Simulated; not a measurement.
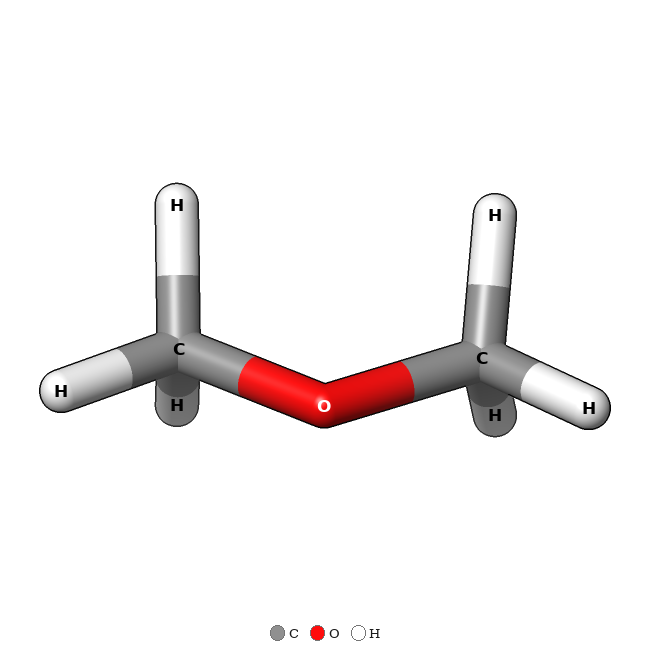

Computed geometry: PBE0-D4/def2-TZVP optimisation. No frequency run is at hand to confirm it as a minimum. Properties computed with RKS PBE0-D4/def2-TZVPPD.

**Give the LUMO energy (Kohn–Sham orbital) at this level.**

0.39 eV.

**What is the dispersion correction?**

−7.9 kJ/mol.

**What is the HOMO energy (Kohn–Sham orbital)?**

−7.47 eV.

The PBE0-D4/def2-TZVPPD run behind this (9 atoms in its input) took 1.9 s on 4 threads (processor not recorded). The program was a development build.
